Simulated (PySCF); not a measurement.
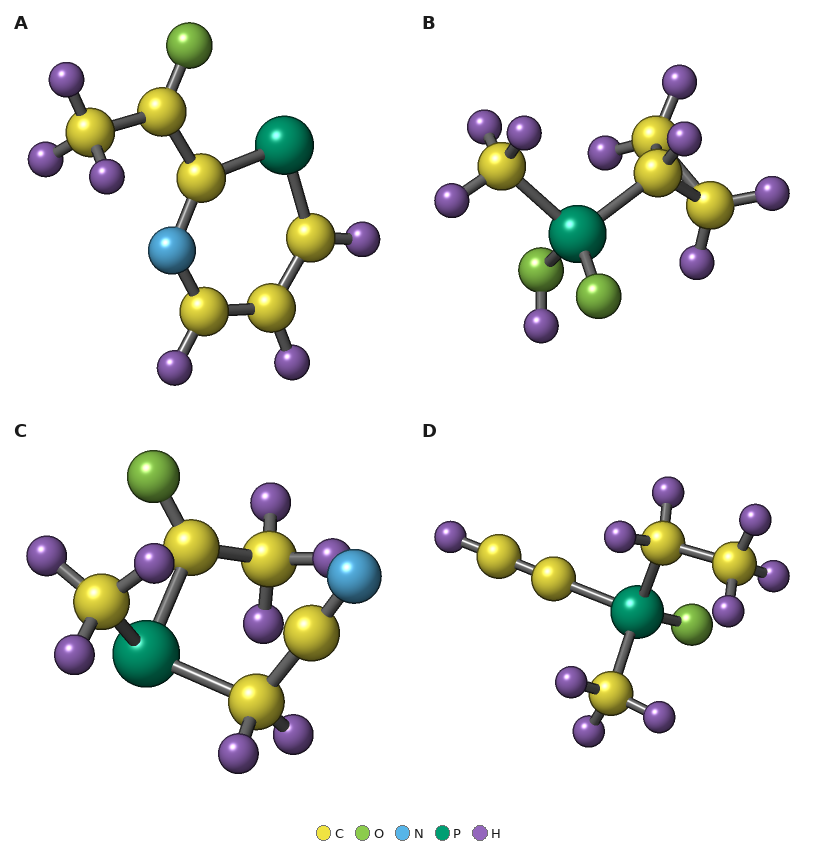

(Drawn from a calculation with PySCF.)

```xyz
16
charge 0, multiplicity 1
C    -1.5794    1.3806    0.6324
C    -1.3117   -0.0570    0.2944
O    -1.8268   -0.9914    0.8486
P    -0.2128   -0.3702   -1.1839
C     0.4337   -2.0127   -0.6580
C     1.2515    0.7153   -0.6951
C     1.5777    0.5740    0.6902
N     1.8066    0.4419    1.8036
H    -1.6020    1.9850   -0.2729
H    -0.7784    1.7409    1.2781
H    -2.5193    1.4682    1.1730
H     0.8811   -1.9587    0.3340
H     1.1654   -2.3636   -1.3844
H    -0.4060   -2.7051   -0.6354
H     1.0144    1.7576   -0.9228
H     2.0985    0.4044   -1.3133
```

Which picture belongs to the input above?

C. The file holds C5H8NOP, `CC(=O)P(C)CC#N`.

Run times: 4 timed runs behind this (inputs of 15 to 16 atoms) needed 94 s to 2.6 min of wall time each, on one thread (processor not recorded).
